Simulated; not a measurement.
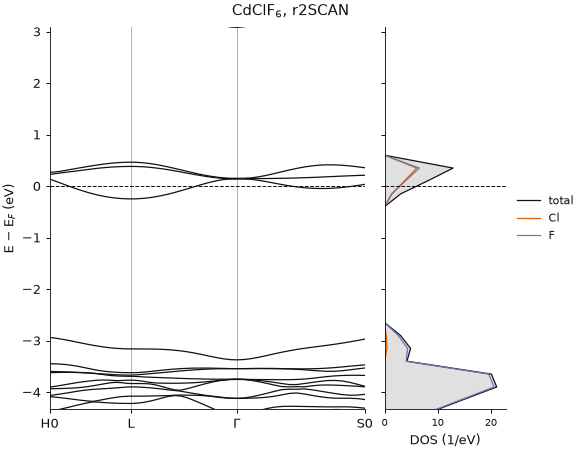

Band structure and density of states. Energies are counted from the Fermi level. The partial curves are projected on Löwdin-orthogonalised atomic shells.

System: CdClF₆, space group R-3, 8 atoms in the cell.

```
Cd Cl F
1.0
     2.70733    4.68922    0.00000
    -2.70733    4.68922    0.00000
     0.00000   -3.12615    4.94236
Cd Cl F
1 1 6
Direct
  0.50000 0.50000 0.50000
  0.00000 0.00000 0.00000
  0.22000 0.63000 0.77500
  0.92500 0.22000 0.77500
  0.63000 0.92500 0.77500
  0.78000 0.37000 0.22500
  0.07500 0.78000 0.22500
  0.37000 0.07500 0.22500
```

Computed with an electronic-structure code: DFT with r2SCAN, PAW plane waves, no spin polarisation, 6×6×5 k mesh, 500 eV cutoff, Gaussian smearing of 0.031 eV.

> Metal, semiconductor or insulator?

A metal: 1 band crosses the Fermi level along this path.

> Where is the tallest peak in the window, and which states make it?

The tallest peak in the window is at −3.9 eV; by projected weight it is F almost alone.

The structure was built from a prototype or by substitution, so it need not be a known phase. The electron count is odd and the run has no spin polarisation, so a magnetic state may lie lower. The atoms aren't at rest in this cell (largest force 0.5 eV/Å), so the relaxed material can differ. The cell is at −5 GPa in this functional.

Run time: the run behind this (8 atoms in its input) took 2.8 min of wall time on one thread (processor not recorded). The program was a development build.
